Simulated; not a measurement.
A series of calculations on BH3O2BrF

### Relaxation

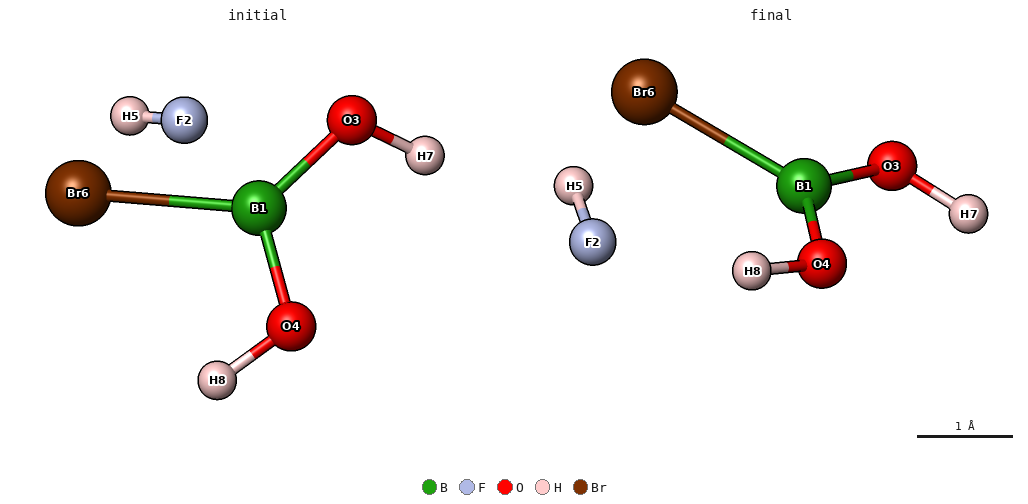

The structure of BH3O2BrF (started from a transition state, displaced along its imaginary mode) before (left) and after (right) a relaxation, at one scale.

A ball-and-stick model, seen at a tilt.

All numbers below come from RKS PBE0-D4/def2-TZVP.

Input
```yaml
crystal:
  periodic: [false, false, false]
  atoms:
    - {symbol: B, position_ang: [-0.233291, -0.029390, -0.201432]}
    - {symbol: F, position_ang: [1.353519, 0.667839, 0.690531]}
    - {symbol: O, position_ang: [-0.221501, 0.827979, -1.277632]}
    - {symbol: O, position_ang: [0.040296, -1.374940, -0.376096]}
    - {symbol: H, position_ang: [0.932129, 0.842184, 1.206638]}
    - {symbol: Br, position_ang: [-1.155444, 0.463429, 1.571215]}
    - {symbol: H, position_ang: [-0.626849, 0.465388, -2.061572]}
    - {symbol: H, position_ang: [-0.088860, -1.862389, 0.448247]}
basis:
  gaussian: {orbitals: def2-TZVP}
hamiltonian: {xc: pbe0, dispersion: d4}
relax: {f_tol: 0.005, max_steps: 200}
```

Launched with:
```bash
dft run in.yaml --threads 8 --pin off --events-out ev --progress --plain --max-ram 19148MiB
```

Q: What changed between the two?

A: Over 33 accepted moves (42 points after the start) the energy falls by 95.9 kcal/mol. Largest force component: 27 eV/Å at the start, 0.0049 eV/Å at the end. The line search rejected the trial steps at points 9, 11, 18, 24, 32, 35, 37, 40 and more of the run, counted from 0. The atom that moves furthest after the best rigid fit is F2 (1.78 Å). By element the largest moves are F 1.78 Å, H 1.39 Å, Br 1.21 Å, O 1.17 Å, B 0.54 Å. Near-neighbour distances that change, for instance: B1–F2 1.949 → 3.329 Å, F2–Br6 2.667 → 3.129 Å, F2–H5 0.689 → 0.938 Å, H5–Br6 2.153 → 2.307 Å. Among the angles between lasting bonds that change: O3–B1–Br6 121.9° → 115.1°, O4–B1–Br6 115.5° → 121.6°, B1–O4–H8 110.9° → 116.2°. Among other motions, torsion angles change about B1–O3 by about 50°.

### Relaxation

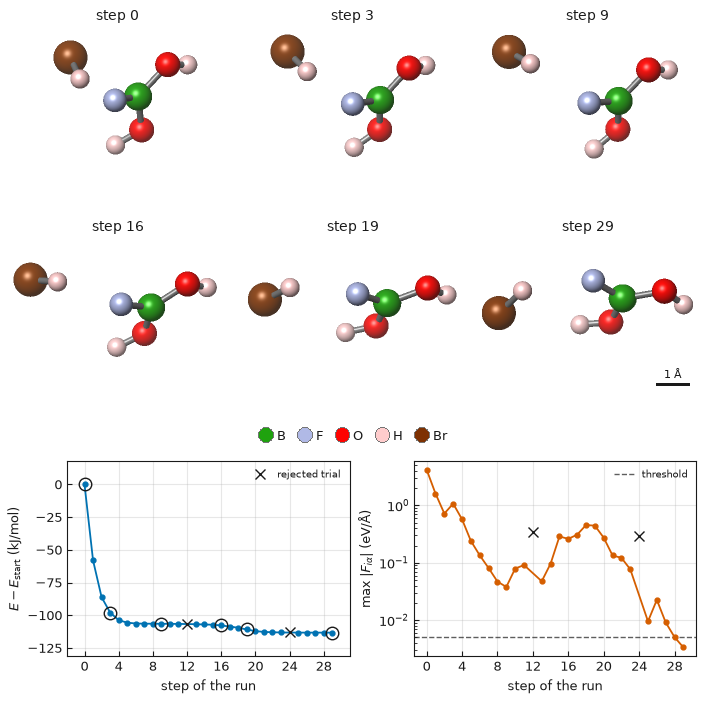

Frames of a relaxation of BH3O2BrF (started from a transition state, displaced along its imaginary mode), marked on the history of the run. The picture is a ball-and-stick view, seen at a tilt.

These are results of RKS PBE0-D4/def2-TZVP, not measurements. Settings: force threshold 0.005 eV/Å; at most 200 steps.

What happens along the run?

The largest move after the best rigid fit is that of the Br atom, 1.91 Å. Largest moves by element: Br 1.91 Å, H 1.26 Å, F 1.03 Å, O 0.98 Å, B 0.54 Å. Some distances before and after: B–Br 2.594 → 3.936 Å, Br–F 2.734 → 3.420 Å, Br–H 1.505 → 1.425 Å, B–F 1.278 → 1.343 Å. Among other motions, torsion angles change about B–O by about 30°. Over 27 accepted moves (29 points after the start) the energy falls by 113.2 kJ/mol. The largest force component goes from 4.2 to 0.0034 eV/Å. The line search rejected the trial steps at points 12, 24 of the run, counted from 0. Cost: 54 s on 8 threads of Arm Neoverse V1, on a shared host. From step 0 to 3: the Br atom moves most (0.59 Å), energy −97.9 kJ/mol. From step 3 to 9: an H atom moves most (0.46 Å), energy −8.59 kJ/mol. From step 9 to 16: Br and H atoms move most (0.50 Å), energy −1.27 kJ/mol. From step 16 to 19: Br and H atoms move most (0.52 Å), energy −3.09 kJ/mol. From step 19 to 29: the F atom moves most (0.39 Å), energy −2.39 kJ/mol.

```csv
step,"E − E(0), kJ/mol","largest force component, eV/Å",note
0,0.00,4.2176,
1,-58.06,1.6163,
2,-86.16,0.7246,
3,-97.88,1.0762,
4,-103.71,0.5738,
5,-105.59,0.2406,
6,-106.25,0.1350,
7,-106.38,0.0810,
8,-106.42,0.0471,
9,-106.47,0.0380,
10,-106.50,0.0796,
11,-106.56,0.0915,
12,-106.45,0.3506,rejected
13,-106.78,0.0478,
14,-107.01,0.0967,
15,-107.17,0.2884,
16,-107.74,0.2622,
17,-108.55,0.3098,
18,-109.52,0.4561,
19,-110.83,0.4454,
20,-112.06,0.2741,
21,-112.67,0.1344,
22,-112.93,0.1223,
23,-113.12,0.0771,
24,-113.02,0.2888,rejected
25,-113.20,0.0096,
26,-113.21,0.0226,
27,-113.22,0.0092,
28,-113.22,0.0051,
29,-113.22,0.0034,
```

### Reaction

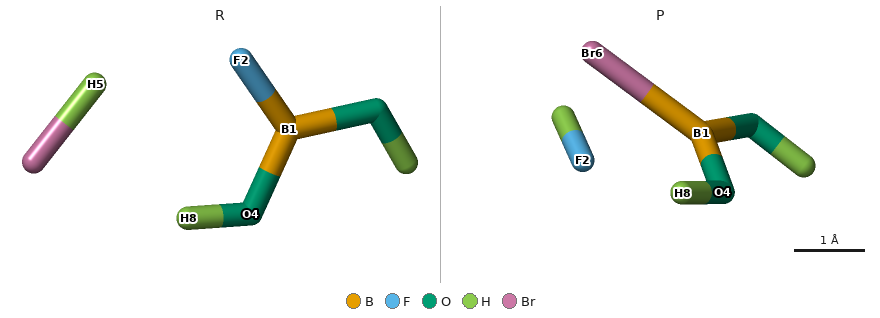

Reactant (R) and product (P) of one elementary step of BH₃O₂BrF. The picture is a stick view, seen at a tilt.

Stationary points at PBE0-D4/def2-TZVP, single-point energies with CCSD(T)/CBS, r2SCAN0-D4, RPA@PBE, CCSD(T) (def2-TZVPP where no basis is named). The energies are electronic, without zero-point or thermal terms, and both ends are the minima reached downhill from the saddle, with any fragments still in contact. CCSD(T)/CBS stands for a frozen-core estimate: MP2 correlation extrapolated from def2-TZVPP and def2-QZVPP, CCSD(T) minus MP2 from the smaller set.

### Predict the saddle point between them and the barrier.

Counted by bonded pieces, R holds BH₂O₂F + HBr and P holds BH₂BrO₂ + HF. From R over the saddle to P, bonds form: B–Br (3.94 → 2.32 → 1.96 Å), F–H (2.26 → 1.06 → 0.94 Å). Bonds break: B–F (1.34 → 1.61 → 3.33 Å), Br–H (1.43 → 1.82 → 2.31 Å). The saddle has one imaginary mode, 472i cm⁻¹. With CCSD(T)/CBS the barrier is 38.6 kcal/mol from R and 26.9 kcal/mol from P, and P lies 11.6 kcal/mol above R.

| level | barrier from R (kcal/mol) | barrier from P (kcal/mol) | P less R (kcal/mol) |
| --- | --- | --- | --- |
| CCSD(T)/CBS | 38.6 | 26.9 | 11.6 |
| r2SCAN0-D4 | 35.5 | 23.2 | 12.3 |
| RPA@PBE | 39.2 | 26.2 | 13.1 |
| CCSD(T) | 39.1 | 26.6 | 12.6 |

Against CCSD(T)/CBS, CCSD(T) comes closest on the barrier from R (+0.6 kcal/mol) and r2SCAN0-D4 misses most (−3.1 kcal/mol).

The saddle point in the same view, with dashed sticks for the bonds that form or break:

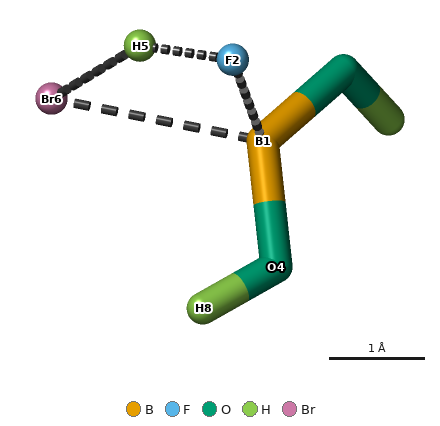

Limits of the set-up: the start holds two separate molecules, 2.3 Å apart at their closest, whose relative position is a soft coordinate.
